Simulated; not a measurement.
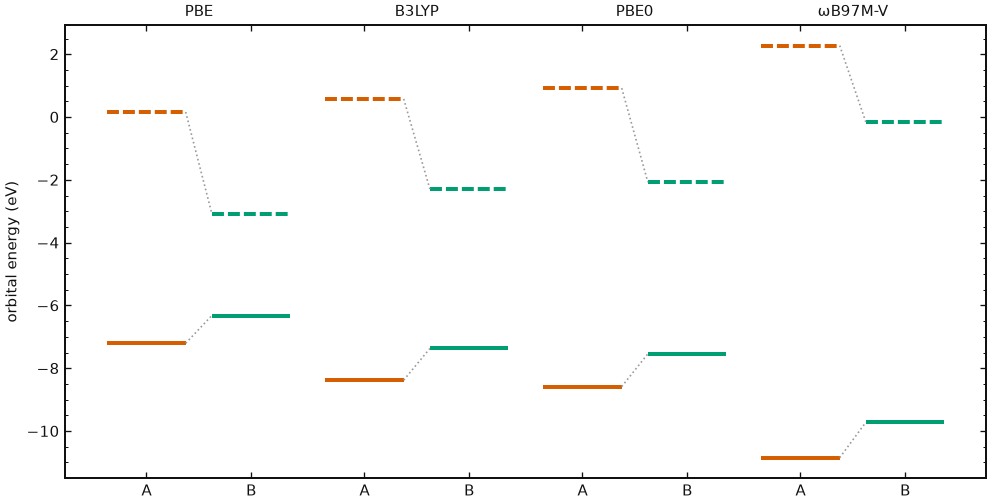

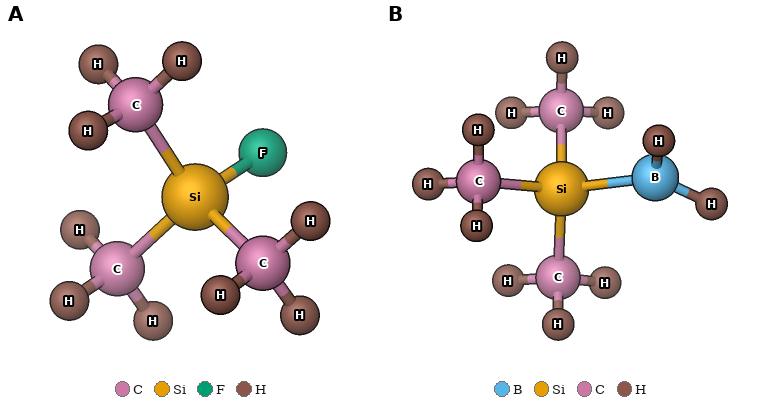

One change: A, C₃H₉FSi (SMILES C[Si](C)(C)F), becomes B, C₃H₁₁BSi (SMILES B[Si](C)(C)C). F on Si is replaced by BH₂. HOMO (solid) and LUMO (dashed) computed in def2-TZVPP at PBE0-D4/def2-TZVP geometries, both minima by their frequencies, gas phase. Empty levels above zero depend strongly on the basis.

> What does the change do to HOMO and LUMO?

PBE: the HOMO rises by 0.88 eV, the LUMO falls by 3.24 eV, and the separation goes from 7.36 to 3.24 eV. B3LYP: the HOMO rises by 1.01 eV, the LUMO falls by 2.87 eV, and the separation goes from 8.95 to 5.08 eV. PBE0: the HOMO rises by 1.04 eV, the LUMO falls by 3.00 eV, and the separation goes from 9.50 to 5.47 eV. ωB97M-V: the HOMO rises by 1.13 eV, the LUMO falls by 2.44 eV, and the separation goes from 13.12 to 9.55 eV.

> Do the functionals agree on the effect?

They agree on the direction for both levels; the HOMO shift lies between 0.88 and 1.13 eV and the LUMO shift between −3.24 and −2.44 eV, while the separations themselves differ by up to 6.3 eV between functionals.
